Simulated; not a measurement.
# TaC3: what a guessed cell relaxes into

The task: take a trial cell of TaC3 to zero force and stress.

Program: an electronic-structure code. Level of theory: DFT PBE, scalar-relativistic, plane waves, PAW. These are calculated values, not measurements.

### Step 1. The system as given

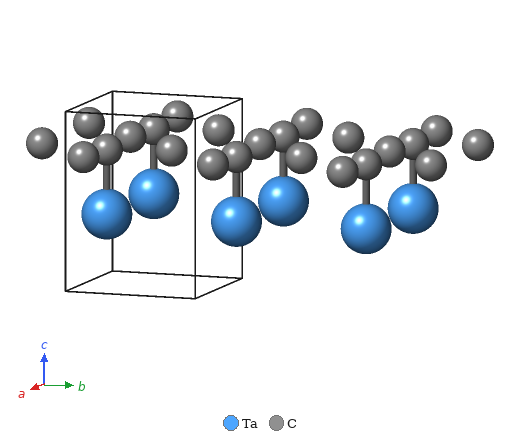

The starting structure, seen slightly off an axis (tantalum blue, carbon grey). 2×3×1 cells are drawn. Atoms on the faces are drawn again on the opposite ones.

Coordinates:

```xyz
4
Lattice="3.5896 0.0000 0.0000 0.0000 3.5896 0.0000 0.0000 0.0000 4.7369" Properties=species:S:1:pos:R:3 pbc="T T T"
Ta    1.7948    1.7948    2.4036
C     0.0000    1.7948    4.1715
C     1.7948    0.0000    4.1715
C     1.7948    1.7948    4.1026
```

A structure generator made this guess: random cell by space group and Wyckoff sites (P4mm, No. 99). Lengths come from tabulated atomic sizes and are only a guess.

### Step 2. Probe: one point on a coarse mesh

input.yaml reads:

```yaml
crystal:
  lattice:
    - [3.58963807, 0.0, 0.0]
    - [0.0, 3.58963807, 0.0]
    - [0.0, 0.0, 4.73688155]
  atoms:
    - { symbol: Ta, position: [0.5, 0.5, 0.50742941] }
    - { symbol: C, position: [0.0, 0.5, 0.88064257] }
    - { symbol: C, position: [0.5, 0.0, 0.88064257] }
    - { symbol: C, position: [0.5, 0.5, 0.86608671] }
basis:
  ecutwfc: 420
kpoints:
  mp_grid: { grid: [6, 6, 4] }
hamiltonian:
  xc: pbe
scf:
  occupations: { method: gaussian, width: 0.1 }
  lower_state_search: "off"
output:
  forces: true
  stress: true
  eigenvalues: true
```

Run with:

```sh
$ dft run input.yaml --threads 1 --pin off --max-ram 2560MiB --backend cpu --events-out ev --progress --plain --runs-dir out
```

Output, shortened:

```text
[...]
SCF converged after 8 iterations
Free energy (F): -10671.491816 eV
[...]
E sigma→0 (E₀):  -10671.483930 eV
Entropy (-TS):   -0.015771 eV (-3.943 meV/atom)
Fermi energy:    8.047211 eV
[...]
--- Forces (eV/Å), atoms counted from 1 ---
  atom   1  Ta    -0.00000000     0.00000000    -9.62290652
  atom   2  C     -0.00000000    -0.00000000    -1.24204323
  atom   3  C     -0.00000000     0.00000000    -1.24204323
  atom   4  C      0.00000000    -0.00000000    12.10699250
[...]
--- Stress (GPa, compression-positive) ---
      -21.370047      -0.000000       0.000000
       -0.000000     -21.370047       0.000000
        0.000000       0.000000      25.215451
  P = ⅓ Tr σ = -5.8415 GPa (-58.415 kbar)
--- Band table (eV; the first three rows and the last of 30) ---
  k-point 0: bands = ["-60.6973", "-27.7160", "-27.1650", "-27.1650", "-7.4698", "0.4597", "0.4597", "0.4631", "2.6721", "3.3943", "6.7172", "6.8688", "9.0288", "9.1018", "9.1018", "9.7405", "10.1531"]
[...]
```

Wall time 3.6 s (1 thread of Intel Xeon Platinum 8259CL at 2.50GHz (Skylake/Cascade Lake), shared host); peak memory 0.39 GiB.

Read-out: pressure -5.8 GPa, largest force 12.11 eV/Å, gap on this mesh none (metal). A cheap, loose relaxation comes first.

### Step 3. Rough relaxation on the coarse mesh

Edit input.yaml of step 2 so:

```diff
@@ -23 +23,6 @@
   eigenvalues: true
+relax:
+  adjacent_minimum: "off"
+  f_tol: 0.04
+  max_steps: 70
+  cell: { stress_tol: 0.4 }
```

Run with:

```sh
$ dft run input.yaml --threads 1 --pin off --max-ram 2560MiB --backend cpu --events-out ev --progress --plain --runs-dir out
```

Output:

```text
Warning: RAYON_NUM_THREADS=1 ignored (pool sized by the plan → 1); use --threads N
Engine: dft, x86_64-unknown-linux-gnu
Pseudopotentials: kind: paw
Pseudopotential: Ta, paw, valence charge 13, recommended cutoff 420 eV (normal), Ta.paw
Pseudopotential: C, paw, valence charge 4, recommended cutoff 420 eV (normal), C.paw
Functional definition: PBE
  parameter kappa = 0.804
  parameter beta = 0.06672455060314922
  exchange = pbe_x(kappa = kappa, mu = beta*pi^2/3)
  correlation = pbe_c(beta = beta)
Crystal: 4 atoms, lattice volume = 61.037 Å³
Basis set: ecut = 420 eV, 1171 PW (Γ), exchange–correlation on 48×48×64 points (8 copies of the dense FFT grid, shifted against one another)
Bands: 17, of which v1, the nominal top of the filled ones, is band 13 counted from 1 (12 counted from 0)
Symmetry: 8 space group operations
Space group: P4mm (ITA 99), of the structure as read, at distance tolerance 3.9e-5 Å
k-points: 30 of 144 (time reversal used)
Non-local potential: Ta, projectors of the file, l = 0: 3, l = 1: 2, l = 2: 2, l = 3: 1
Non-local potential: C, projectors of the file, l = 0: 2, l = 1: 2, l = 2: 1
PAW form: soft (Blöchl's): semilocal exchange-correlation on the pseudo side does not see the compensation charge
PAW one-centre angular grid: Ta, 590 points (default); XC on 64 Gauss nodes
PAW one-centre angular grid: C, 110 points (default); XC on 64 Gauss nodes
Initial density: superposition of atomic densities (neutral atoms: chi_scale 0, normalization atom), corrected by the library's trained network
Initial wavefunctions: pseudopotential atomic-orbital guess
Functional: x = pbe(κ = 0.804, μ = 0.2195149727645171), c = pbe(β = 0.06672455060314922)
SCF iter   1: F=—  HF=-10671.571346 eV  |F-HF|=—  |Δ(HF+E_count)|=         —  Δρ=1.93e-2  dr2=6.04e-1  ethr=1.77e-3  ⟨swp⟩=4.5  Hψ=2481  notcnv=0
preconditioner: auto → Kerker (q_TF=auto, 2.351 Å⁻¹)  [metal: Δε(μ)=0.039 eV  Ē_g=7.436 eV  σ=0.100 eV  W_gap=0.22  n_scr=14 (ndim 8)  ℏωp=19.6 eV  f_vac=0.002  D(μ)=3.30/eV (n_scr^D=28)]
SCF iter   2: F=—  HF=-10671.505955 eV  |F-HF|=—  |Δ(HF+E_count)|=   6.54e-2  Δρ=7.75e-3  dr2=1.00e-1  ethr=1.77e-3  ⟨swp⟩=1.0  Hψ=750  notcnv=0
SCF iter   3: F=—  HF=-10671.492584 eV  |F-HF|=—  |Δ(HF+E_count)|=   1.34e-2  Δρ=1.98e-3  dr2=4.77e-3  ethr=4.01e-4  ⟨swp⟩=2.0  Hψ=552  notcnv=0  defer=1
SCF iter   4: F=—  HF=-10671.491898 eV  |F-HF|=—  |Δ(HF+E_count)|=   6.86e-4  Δρ=8.96e-4  dr2=8.99e-4  ethr=1.91e-5  ⟨swp⟩=2.3  Hψ=719  notcnv=0  defer=1
SCF iter   5: F=—  HF=-10671.491801 eV  |F-HF|=—  |Δ(HF+E_count)|=   9.73e-5  Δρ=2.48e-4  dr2=5.61e-5  ethr=3.60e-6  ⟨swp⟩=2.0  Hψ=719  notcnv=0  defer=1
SCF iter   6: F=—  HF=-10671.491814 eV  |F-HF|=—  |Δ(HF+E_count)|=   1.34e-5  Δρ=5.84e-5  dr2=2.83e-6  ethr=2.24e-7  ⟨swp⟩=2.1  Hψ=699  notcnv=0  defer=8
SCF iter   7: F=—  HF=-10671.491816 eV  |F-HF|=—  |Δ(HF+E_count)|=   1.05e-6  Δρ=1.75e-5  dr2=2.83e-7  ethr=1.13e-8  ⟨swp⟩=2.5  Hψ=745  notcnv=0  defer=8
SCF iter   8: F=-10671.491816 eV  HF=-10671.491816 eV  |F-HF|=1.74e-9  |Δ(HF+E_count)|=   1.87e-7  Δρ=4.65e-6  dr2=2.14e-8  ethr=4.00e-10  ⟨swp⟩=6.4  Hψ=2169  notcnv=0
SCF 1 converged in 8 iterations: F = -10671.491816 eV  dr2 = 2.14e-8
relax step   1: F+E_penalty+E_count = -10671.49181571 eV  Δ(F+E_penalty+E_count) = +0.000e0 eV  max|allowed force component| = 1.211e1 eV/Å  Δτ_max = 0.0000 Å  P = -5.842 GPa  Ω = 61.037 Å³  (8 SCF iters, dr2 threshold 1.00e-7 eV, accepted)
Crystal: 4 atoms, lattice volume = 54.441 Å³
Basis set: ecut = 420 eV, 1035 PW (Γ), exchange–correlation on 48×48×64 points (8 copies of the dense FFT grid, shifted against one another)
Initial density: handed on by an earlier stage of this run
Initial wavefunctions: those handed on with the density
iter 1 solved again at ethr=8.55e-4 eV; its pass at ethr=3.10e-3 eV (dr2=2.14e-1 eV) is discarded
SCF iter   1: F=—  HF=-10673.766699 eV  |F-HF|=—  |Δ(HF+E_count)|=         —  Δρ=2.36e-2  dr2=2.16e-1  ethr=8.55e-4  ⟨swp⟩=1.0  Hψ=3542  notcnv=0
preconditioner: auto → Kerker (q_TF=auto, 2.396 Å⁻¹)  [metal: Δε(μ)=0.010 eV  Ē_g=7.776 eV  σ=0.100 eV  W_gap=0.06  n_scr=14 (ndim 8)  ℏωp=20.8 eV  f_vac=0.000  D(μ)=2.34/eV (n_scr^D=20)]
SCF iter   2: F=—  HF=-10673.727892 eV  |F-HF|=—  |Δ(HF+E_count)|=   3.88e-2  Δρ=1.25e-2  dr2=5.80e-2  ethr=8.55e-4  ⟨swp⟩=1.6  Hψ=537  notcnv=0
SCF iter   3: F=—  HF=-10673.713076 eV  |F-HF|=—  |Δ(HF+E_count)|=   1.48e-2  Δρ=1.43e-3  dr2=1.88e-3  ethr=2.32e-4  ⟨swp⟩=2.6  Hψ=882  notcnv=0
SCF iter   4: F=—  HF=-10673.712864 eV  |F-HF|=—  |Δ(HF+E_count)|=   2.12e-4  Δρ=4.37e-4  dr2=2.16e-4  ethr=7.53e-6  ⟨swp⟩=1.8  Hψ=705  notcnv=0
SCF iter   5: F=—  HF=-10673.712911 eV  |F-HF|=—  |Δ(HF+E_count)|=   4.67e-5  Δρ=1.14e-4  dr2=1.09e-5  ethr=8.64e-7  ⟨swp⟩=2.5  Hψ=691  notcnv=0
SCF iter   6: F=—  HF=-10673.712917 eV  |F-HF|=—  |Δ(HF+E_count)|=   5.99e-6  Δρ=2.93e-5  dr2=6.22e-7  ethr=4.35e-8  ⟨swp⟩=2.0  Hψ=668  notcnv=0
SCF iter   7: F=-10673.712917 eV  HF=-10673.712917 eV  |F-HF|=2.07e-8  |Δ(HF+E_count)|=   4.85e-7  Δρ=7.96e-6  dr2=4.61e-8  ethr=1.60e-9  ⟨swp⟩=5.3  Hψ=2228  notcnv=0
SCF 2 converged in 7 iterations: F = -10673.712917 eV  dr2 = 4.61e-8
relax step   2: F+E_penalty+E_count = -10673.71291724 eV  Δ(F+E_penalty+E_count) = -2.221e0 eV  max|allowed force component| = 7.137e0 eV/Å  Δτ_max = 0.1399 Å  P = -12.754 GPa  Ω = 54.441 Å³  energy of the carried Pulay correction = +1.064e-2 eV  (7 SCF iters, dr2 threshold 4.00e-7 eV, accepted)
Crystal: 4 atoms, lattice volume = 47.261 Å³
Basis set: ecut = 420 eV, 927 PW (Γ), exchange–correlation on 48×48×64 points (8 copies of the dense FFT grid, shifted against one another)
iter 1 solved again at ethr=1.15e-3 eV; its pass at ethr=3.10e-3 eV (dr2=2.87e-1 eV) is discarded
SCF iter   1: F=—  HF=-10675.648566 eV  |F-HF|=—  |Δ(HF+E_count)|=         —  Δρ=2.97e-2  dr2=2.90e-1  ethr=1.15e-3  ⟨swp⟩=1.0  Hψ=3728  notcnv=0
preconditioner: auto → Kerker (q_TF=auto, 2.454 Å⁻¹)  [metal: Δε(μ)=0.017 eV  Ē_g=8.579 eV  σ=0.100 eV  W_gap=0.10  n_scr=14 (ndim 8)  ℏωp=22.3 eV  f_vac=0.000  D(μ)=2.15/eV (n_scr^D=18)]
SCF iter   2: F=—  HF=-10675.589305 eV  |F-HF|=—  |Δ(HF+E_count)|=   5.93e-2  Δρ=1.58e-2  dr2=8.74e-2  ethr=1.15e-3  ⟨swp⟩=1.7  Hψ=541  notcnv=0
SCF iter   3: F=—  HF=-10675.564969 eV  |F-HF|=—  |Δ(HF+E_count)|=   2.43e-2  Δρ=4.33e-3  dr2=1.37e-2  ethr=3.50e-4  ⟨swp⟩=2.5  Hψ=826  notcnv=0
SCF iter   4: F=—  HF=-10675.562739 eV  |F-HF|=—  |Δ(HF+E_count)|=   2.23e-3  Δρ=1.41e-3  dr2=1.59e-3  ethr=5.47e-5  ⟨swp⟩=1.9  Hψ=693  notcnv=0
SCF iter   5: F=—  HF=-10675.562686 eV  |F-HF|=—  |Δ(HF+E_count)|=   5.33e-5  Δρ=6.82e-4  dr2=2.82e-4  ethr=6.36e-6  ⟨swp⟩=2.1  Hψ=732  notcnv=0
SCF iter   6: F=—  HF=-10675.562675 eV  |F-HF|=—  |Δ(HF+E_count)|=   1.07e-5  Δρ=1.89e-4  dr2=2.22e-5  ethr=1.13e-6  ⟨swp⟩=2.0  Hψ=728  notcnv=0
SCF iter   7: F=—  HF=-10675.562687 eV  |F-HF|=—  |Δ(HF+E_count)|=   1.18e-5  Δρ=4.58e-5  dr2=1.17e-6  ethr=8.86e-8  ⟨swp⟩=2.1  Hψ=670  notcnv=0
SCF iter   8: F=-10675.562688 eV  HF=-10675.562688 eV  |F-HF|=1.80e-8  |Δ(HF+E_count)|=   7.75e-7  Δρ=1.02e-5  dr2=4.90e-8  ethr=1.60e-9  ⟨swp⟩=6.3  Hψ=2457  notcnv=0
SCF 3 converged in 8 iterations: F = -10675.562688 eV  dr2 = 4.90e-8
relax step   3: F+E_penalty+E_count = -10675.56268792 eV  Δ(F+E_penalty+E_count) = -1.850e0 eV  max|allowed force component| = 5.220e0 eV/Å  Δτ_max = 0.1828 Å  P = -7.853 GPa  Ω = 47.261 Å³  energy of the carried Pulay correction = +2.370e-2 eV  (8 SCF iters, dr2 threshold 4.00e-7 eV, accepted)
[... from here on, the SCF cycles and remarks between the steps are left out ...]
relax step   4: F+E_penalty+E_count = -10676.45770192 eV  Δ(F+E_penalty+E_count) = -8.950e-1 eV  max|allowed force component| = 6.994e-1 eV/Å  Δτ_max = 0.1948 Å  P = +3.679 GPa  Ω = 43.139 Å³  energy of the carried Pulay correction = +3.202e-2 eV  (7 SCF iters, dr2 threshold 4.00e-7 eV, accepted)
relax step   5: F+E_penalty+E_count = -10676.75288590 eV  Δ(F+E_penalty+E_count) = -2.952e-1 eV  max|allowed force component| = 5.253e-1 eV/Å  Δτ_max = 0.0727 Å  P = +1.046 GPa  Ω = 43.010 Å³  energy of the carried Pulay correction = +3.229e-2 eV  (7 SCF iters, dr2 threshold 4.00e-7 eV, accepted)
relax step   6: F+E_penalty+E_count = -10676.78912418 eV  Δ(F+E_penalty+E_count) = -3.624e-2 eV  max|allowed force component| = 3.153e-1 eV/Å  Δτ_max = 0.0310 Å  P = -3.256 GPa  Ω = 42.928 Å³  energy of the carried Pulay correction = +3.246e-2 eV  (7 SCF iters, dr2 threshold 4.00e-7 eV, accepted)
relax step   7: F+E_penalty+E_count = -10676.85456185 eV  Δ(F+E_penalty+E_count) = -6.544e-2 eV  max|allowed force component| = 5.092e-1 eV/Å  Δτ_max = 0.0171 Å  P = +0.837 GPa  Ω = 41.367 Å³  energy of the carried Pulay correction = +3.580e-2 eV  (6 SCF iters, dr2 threshold 4.00e-7 eV, accepted)
relax step   8: F+E_penalty+E_count = -10676.78534200 eV  Δ(F+E_penalty+E_count) = +6.922e-2 eV  max|allowed force component| = 1.652e0 eV/Å  Δτ_max = 0.0511 Å  P = +11.843 GPa  Ω = 38.438 Å³  energy of the carried Pulay correction = +4.234e-2 eV  (7 SCF iters, dr2 threshold 4.00e-7 eV, rejected (line search))
relax step   9: F+E_penalty+E_count = -10676.89114764 eV  Δ(F+E_penalty+E_count) = -3.659e-2 eV  max|allowed force component| = 1.533e-1 eV/Å  Δτ_max = 0.0379 Å  P = +0.584 GPa  Ω = 40.637 Å³  energy of the carried Pulay correction = +3.739e-2 eV  (8 SCF iters, accepted)
relax step  10: F+E_penalty+E_count = -10676.89222735 eV  Δ(F+E_penalty+E_count) = -1.080e-3 eV  max|allowed force component| = 1.496e-1 eV/Å  Δτ_max = 0.0067 Å  P = +0.558 GPa  Ω = 40.557 Å³  energy of the carried Pulay correction = +3.757e-2 eV  (6 SCF iters, dr2 threshold 4.00e-7 eV, accepted)
relax step  11: F+E_penalty+E_count = -10676.89266391 eV  Δ(F+E_penalty+E_count) = -4.366e-4 eV  max|allowed force component| = 3.178e-2 eV/Å  Δτ_max = 0.0042 Å  P = +0.135 GPa  Ω = 40.629 Å³  energy of the carried Pulay correction = +3.741e-2 eV  (6 SCF iters, dr2 threshold 4.00e-7 eV, accepted)
Basis set: ecut = 420 eV, 803 PW (Γ), exchange–correlation on 40×40×64 points (8 copies of the dense FFT grid, shifted against one another)
Initial wavefunctions: pseudopotential atomic-orbital guess (no wavefunctions were taken with the density)
iter 1 solved again at ethr=1.49e-7 eV; its pass at ethr=3.10e-3 eV (dr2=3.72e-5 eV) is discarded
SCF iter   1: F=—  HF=-10676.883961 eV  |F-HF|=—  |Δ(HF+E_count)|=         —  Δρ=5.45e-4  dr2=1.92e-5  ethr=1.49e-7  ⟨swp⟩=3.1  Hψ=4022  notcnv=0
preconditioner: auto → none  [metal: Δε(μ)=0.094 eV  Ē_g=9.602 eV  σ=0.100 eV  W_gap=0.45  n_scr=6 (ndim 8)  ℏωp=24.0 eV  f_vac=0.000  D(μ)=0.80/eV (n_scr^D=2)]
SCF iter   2: F=—  HF=-10676.884035 eV  |F-HF|=—  |Δ(HF+E_count)|=   7.33e-5  Δρ=2.71e-4  dr2=3.43e-6  ethr=7.68e-8  ⟨swp⟩=2.0  Hψ=746  notcnv=0
SCF iter   3: F=—  HF=-10676.884047 eV  |F-HF|=—  |Δ(HF+E_count)|=   1.20e-5  Δρ=3.69e-5  dr2=2.03e-7  ethr=1.37e-8  ⟨swp⟩=2.0  Hψ=755  notcnv=0
SCF iter   4: F=—  HF=-10676.884049 eV  |F-HF|=—  |Δ(HF+E_count)|=   2.56e-6  Δρ=7.68e-6  dr2=4.29e-8  ethr=8.14e-10  ⟨swp⟩=2.1  Hψ=814  notcnv=0
iter 5 did not close the SCF: its close was put off for the readings that it lacked (scf_convergence_deferred on its scf_iter line)
SCF iter   5: F=-10676.884049 eV  HF=-10676.884049 eV  |F-HF|=2.49e-10  |Δ(HF+E_count)|=   5.25e-9  Δρ=1.96e-6  dr2=1.10e-9  ethr=1.71e-10  ⟨swp⟩=2.1  Hψ=711  notcnv=0
SCF iter   6: F=-10676.884049 eV  HF=-10676.884049 eV  |F-HF|=2.73e-11  |Δ(HF+E_count)|=  3.95e-10  Δρ=4.89e-7  dr2=2.34e-11  ethr=4.41e-12  ⟨swp⟩=2.7  Hψ=1825  notcnv=0
SCF 12 converged in 6 iterations: F = -10676.884049 eV  dr2 = 2.34e-11
relax step  12: F+E_penalty+E_count = -10676.88404910 eV  Δ(F+E_penalty+E_count) = +8.615e-3 eV  max|allowed force component| = 3.317e-2 eV/Å  Δτ_max = 0.0000 Å  P = -0.168 GPa  Ω = 40.629 Å³  stress off target by 2.24e-1 GPa  SCF on the basis re-selected at this cell (its energy is not comparable with the rows above)  (6 SCF iters)
basis re-selected at this cell: Δ(F+E_penalty+E_count) = +8.615e-3 eV, ΔP = -0.304 GPa vs the last step (what re-selecting the basis moved, of the pressure what is left beyond the Pulay correction that the steps carried, after the strain that the cell walked since its last selection, with what the two solves' SCF thresholds leave and, on support functions, any second-order correction that the steps lacked; it is no measure of the basis error at this ecutwfc). The dense FFT grid was sized anew with the basis: this SCF ran on 20×20×32 points, the steps before it on 24×24×32, so part of this shift can come from that change (see relax.cell in the input reference). This SCF's stress stands 2.24e-1 GPa from its target on what of the cell is left free (relax.cell.stress_tol is 4.00e-1 GPa) and its largest allowed force component is 3.32e-2 eV/Å (relax.f_tol is 4.00e-2 eV/Å): within both
SCF converged after 6 iterations
Free energy (F): -10676.884049 eV
Harris-Foulkes:  -10676.884049 eV  (|F-HF|=2.73e-11)
Internal energy: -10676.880068 eV  (E = F + TS)
E sigma→0 (E₀):  -10676.882059 eV
Entropy (-TS):   -0.003981 eV (-0.995 meV/atom)
Fermi energy:    14.078562 eV
--- Per-component energies (eV) ---
  E_band       = -114.326369
  E_kinetic    = 625.393924
  E_local      = -976.431444  (includes V_loc(G=0)·N_el)
  E_nonlocal   = 95.753347
  E_hartree    = 325.513045
  E_xc         = -360.558756
  E_vxc        = -380.117467  (∫ρ·V_xc dr)
  E_paw        = -8691.935571  (= ΣΔE_a)
  E_vpaw       = -129.950988  (= ΣTr[D̂ρ^β])
  E_aug_tail   = 0.000168  (compensation charges beyond the density's cutoff)
  E_ewald      = -1694.614782
  E_smearing   = -0.003981  (= −TS)
  E_closure    = 0.000000  (closes the sum)
  Σ components = -10676.884049   (vs F -10676.884049, Δ=0.00e0)
--- Forces (eV/Å), atoms counted from 1 ---
  atom   1  Ta     0.00000000     0.00000000    -0.03316645
  atom   2  C      0.00000000     0.00000000     0.00883662
  atom   3  C     -0.00000000    -0.00000000     0.00883662
  atom   4  C      0.00000000    -0.00000000     0.01549152
  max |Σ_I F_I| component: 1.70e-6 eV/Å
--- Stress (GPa, compression-positive) ---
       -0.223574      -0.000000       0.000000
       -0.000000      -0.223574       0.000000
        0.000000       0.000000      -0.058169
  P = ⅓ Tr σ = -0.1684 GPa (-1.684 kbar)
--- Band table (eV; the first three rows and the last of 30) ---
  k-point 0: bands = ["-54.2531", "-21.0197", "-20.4456", "-20.4456", "-5.4263", "5.1234", "6.0544", "6.0544", "8.0908", "8.6300", "12.2243", "12.7515", "14.8945", "14.8945", "15.5096", "16.8852", "17.8283"]
  k-point 1: bands = ["-54.2531", "-21.0260", "-20.4453", "-20.4453", "-5.2604", "4.2181", "5.9582", "5.9582", "8.1744", "9.1232", "11.8925", "13.1579", "15.4745", "15.5832", "15.5832", "17.3437", "17.7606"]
  k-point 2: bands = ["-54.2531", "-21.0323", "-20.4450", "-20.4450", "-5.0817", "3.4904", "5.8667", "5.8667", "8.2668", "9.4735", "11.5867", "13.1123", "16.1214", "16.6396", "16.6396", "17.4782", "17.4782"]
  k-point 29: bands = ["-54.1796", "-21.0173", "-21.0173", "-20.8538", "-1.1457", "1.3159", "1.3159", "6.2853", "8.0749", "9.4403", "9.4403", "11.5270", "15.4725", "15.4725", "18.8269", "20.9727", "21.0915"]
--- Relaxed structure (11 steps of the walk, 10 accepted, 1 SCFs on fresh bases) ---
  F+E_penalty+E_count = -10676.88404910 eV   max|allowed force component| = 3.317e-2 eV/Å   (the final SCF, on the basis selected at the relaxed cell)
  cell:  # Å, volume = 40.6287 Å³
    - [2.9327697485509048, 8.340398620352088e-34, -5.66442160428103e-17]
    - [2.9410879345452098e-33, 2.9327697485509048, 5.706588529714585e-34]
    - [-7.474763100208658e-17, 7.530406518071792e-34, 4.723644467853749]
  atoms:
    - { symbol: Ta, position: [0.5, 0.5, 0.47198277783961967] }
    - { symbol: C, position: [-1.2000196506797819e-17, 0.5, 0.833836926888412] }
    - { symbol: C, position: [0.5, -1.0495766927576435e-33, 0.833836926888412] }
    - { symbol: C, position: [0.5, 0.5, 0.9951446283835559] }
```

It took 48 s on 1 thread of Intel Xeon Platinum 8259CL at 2.50GHz (Skylake/Cascade Lake), shared host; peak memory 0.41 GiB.

The steps of the relaxation:

| step | E - E(step 1) (eV/cell) | largest force component (eV/Å) | pressure (GPa) | volume (Å³) |
| --- | --- | --- | --- | --- |
| 1 | 0.0000 | 12.1070 | -5.84 | 61.04 |
| 2 | -2.2211 | 7.1372 | -12.75 | 54.44 |
| 3 | -4.0709 | 5.2204 | -7.85 | 47.26 |
| 4 | -4.9659 | 0.6994 | 3.68 | 43.14 |
| 5 | -5.2611 | 0.5253 | 1.05 | 43.01 |
| 6 | -5.2973 | 0.3153 | -3.26 | 42.93 |
| 7 | -5.3627 | 0.5092 | 0.84 | 41.37 |
| 8 | -5.2935 | 1.6520 | 11.84 | 38.44 |
| 9 | -5.3993 | 0.1533 | 0.58 | 40.64 |
| 10 | -5.4004 | 0.1496 | 0.56 | 40.56 |
| 11 | -5.4008 | 0.0318 | 0.14 | 40.63 |
| 12 | -5.3922 | 0.0332 | -0.17 | 40.63 |

Step 1 is the start. Step 12 repeats the geometry before it on a plane-wave basis chosen anew for that cell, so its energy need not be comparable with the rows above. Step 8 was tried and not accepted.

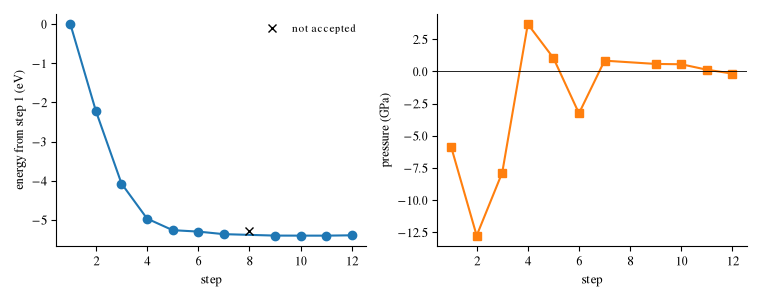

Energy and pressure along the relaxation.

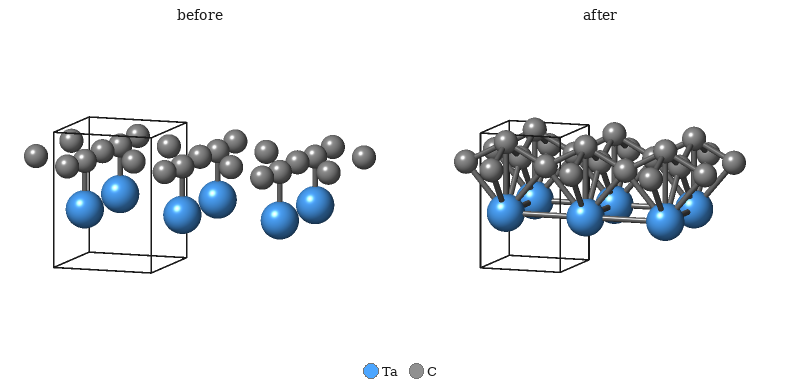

Before and after, at one scale.

|  | before | after | change |
| --- | --- | --- | --- |
| a (Å) | 3.590 | 2.933 | -18.3 % |
| b (Å) | 3.590 | 2.933 | -18.3 % |
| c (Å) | 4.737 | 4.724 | -0.3 % |
| volume (Å³/atom) | 15.26 | 10.16 | -33.4 % |
| shortest distance (Å) | 1.699 | 1.653 | -2.7 % |
| space group (0.01 Å) | P4mm | P4mm | same |

The run keeps the 8 symmetry operations of the start, so it could not have lowered the symmetry.

(Continued in part 2 of 2.)
